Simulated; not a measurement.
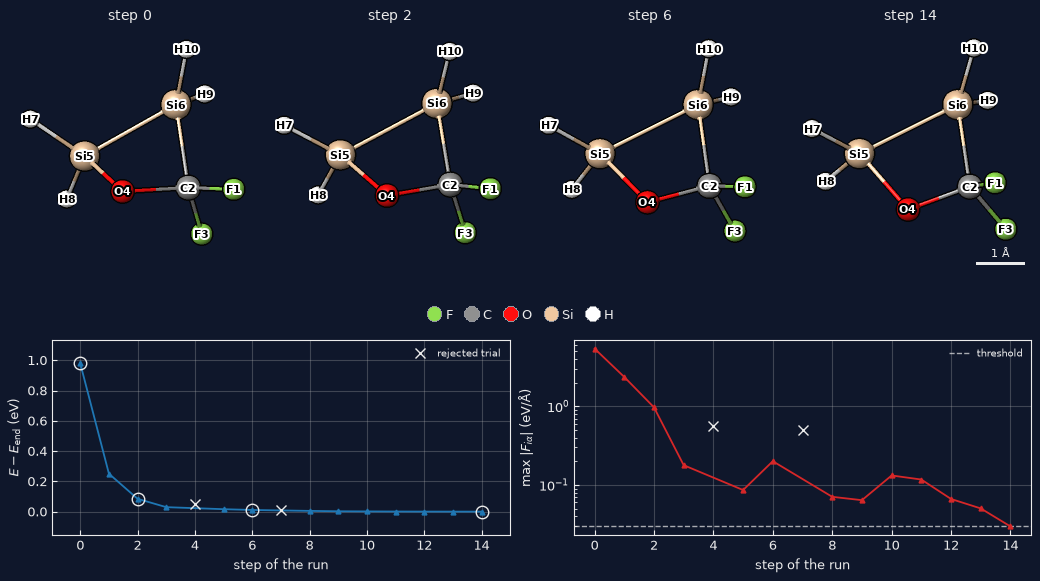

Frames of a relaxation of CH4F2OSi2 (coarse preliminary run), marked on the history of the run. A ball-and-stick model, seen at a tilt.

The start comes from a force field.

Method: RKS PBE-D4/def2-SVP. Set-up: force threshold 0.03 eV/Å; at most 200 steps.

Describe the path.

The largest moves after the best rigid fit, 0.59 Å, are those of O4 and H8. By element the largest moves are H 0.59 Å, O 0.59 Å, F 0.57 Å, Si 0.14 Å, C 0.04 Å. Some distances before and after: O4–Si5 1.594 → 1.738 Å, Si5–Si6 2.225 → 2.337 Å, C2–O4 1.492 → 1.396 Å, F1–C2 1.298 → 1.364 Å. Among the angles between lasting bonds that change: O4–C2–Si6 93.9° → 102.3°, F1–C2–O4 116.8° → 109.1°, C2–O4–Si5 100.7° → 106.8°. Among other motions, torsion angles change about C2–O4 by about 35°, O4–Si5 by about 30°, C2–Si6 by about 25°. After 12 accepted moves (14 points after the start) the energy has fallen by 0.979 eV. Largest force component: 5.4 eV/Å at the start, 0.03 eV/Å at the end. The line search rejected the trial steps at points 4, 7 of the run, counted from 0. Cost: 21 s on 4 threads of Arm Neoverse V1, with other jobs on the host. From step 0 to 2: H7 moves most (0.23 Å), energy −0.894 eV. From step 2 to 6: F3 moves most (0.21 Å), energy −0.074 eV. From step 6 to 14: O4 moves most (0.28 Å), energy −0.011 eV.
